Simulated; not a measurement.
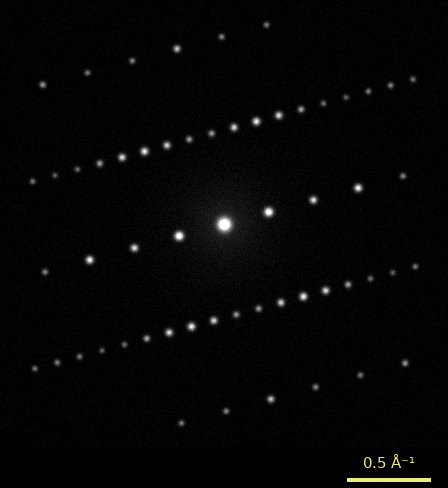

Simulated selected-area electron diffraction pattern (120 kV, kinematic approximation, thin crystal, B = 0.5 Å² for all atoms).

It belongs to ThSi2, space group I4_1/amd (No. 141), a = 4.091 Å, c = 14.326 Å. Structure: the end point of a relaxation at fixed volume with DFT PBEsol, scalar-relativistic, plane waves, PAW.

| atom | site | symmetry | x | y | z |
| --- | --- | --- | --- | --- | --- |
| Th | 4a | -4m2 | 0.0000 | 0.0000 | 0.0000 |
| Si | 8e | 2mm. | 0.0000 | 0.0000 | 0.4167 |

Question: Determine the zone axis from the geometry of the pattern.

Answer: The spots form a centred rectangular net whose two shortest vectors correspond to d = 7.16 Å and 1.82 Å, 82.7° apart. They index as 0 0 2 (itself extinct) and 1 -2 1, so the zone axis is [210] (or an equivalent direction of <210>).

Question: Which reflections of this zone are missing, and why?

Answer: The lattice centring (I) removes all reflections that break h + k + l = 2n; a screw axis and a glide plane both extinguish reflections such as 0 0 2, 0 0 6, 0 0 10; reflections such as 2 -4 -2, 2 -4 2, 2 -4 -6 are allowed by the space group but vanish because the atoms sit on special positions. In a thicker crystal double diffraction can put intensity into those places emptied by glide planes or screw axes that lie on the net of the visible spots, but never into those emptied by centring.

Timing: a run of the PBEsol fixed-volume relaxation behind this (6 atoms in its input) took 7.8 s of wall time on 4 threads of Intel Xeon Platinum 8559C (Emerald Rapids), with a peak memory of 0.65 GiB. Command: `dft run input.yaml --threads 4 --pin off --max-ram 8192MiB --backend cpu --events-out ev --progress --plain --runs-dir out`. The host was shared, so the time is rough. The program was a development build.
